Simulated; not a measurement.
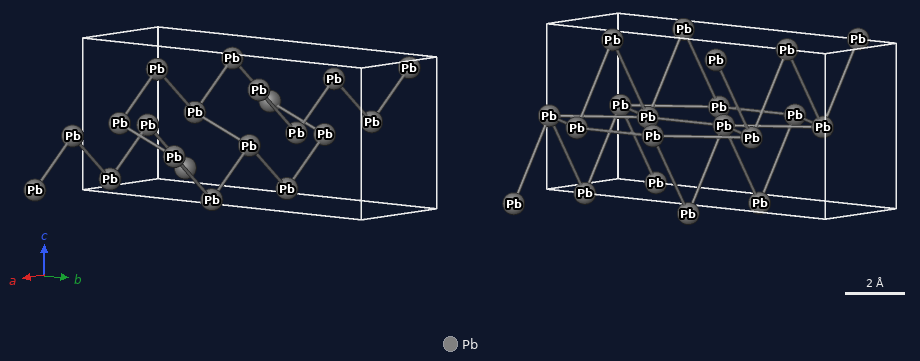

Two geometries of solid Pb (built on the black phosphorus_64 type) (coarse preliminary run), drawn at one scale. One is the start of a relaxation, the other its converged end. The picture is a ball-and-stick view of the conventional cell (2 times the calculation's cell), repeated 2 × 1 × 1 with one cell outlined, seen from a free direction. Lengths and directions refer to the drawn axes.

The calculation used DFT PBE, scalar-relativistic, plane waves, PAW. Set-up: plane-wave cutoff 420 eV; k-point mesh 4 × 4 × 4; occupations gaussian; smearing width 0.1 eV; no spin polarisation; cell and atoms relaxed; force threshold 0.04 eV/Å; at most 70 steps.

Which of the two is the end point?

Answer. The right one is the relaxed one. Case: black phosphorus type (Cmce, No. 64). Over 5 accepted moves (6 points after the start) the energy falls by 1406 meV per atom. Largest force component: 3.8 eV/Å at the start, 0.011 eV/Å at the end. Pressure: 23.58 GPa at the start and −0.16 GPa at the end. At 1 point the geometry stayed and the basis and grid were re-selected for the new cell (energy shift of 0.1 meV per atom at most each time). The largest moves relative to the cell, 0.71 Å, are those of Pb atoms. The drawn cell changes as follows: a 3.956 → 3.741 Å (−5.4 %), b 12.548 → 12.531 Å (−0.1 %), c 5.234 → 5.707 Å (+9.0 %); the volume changes by +3.0 %. Some distances before and after: Pb–Pb 4.399 → 3.404 Å, Pb–Pb 2.592 → 3.413 Å, Pb–Pb 2.634 → 3.421 Å, Pb–Pb 4.072 → 3.410 Å. New bonds form: Pb–Pb (4.40 → 3.40 Å). Bond angles that change, for instance: Pb–Pb–Pb 99.5° → 66.5°, Pb–Pb–Pb 103.4° → 90.0°. The space group (tolerance 0.01 Å) goes from Cmce (No. 64) to Fmmm (No. 69). The run took about 40 core-seconds on a shared host.
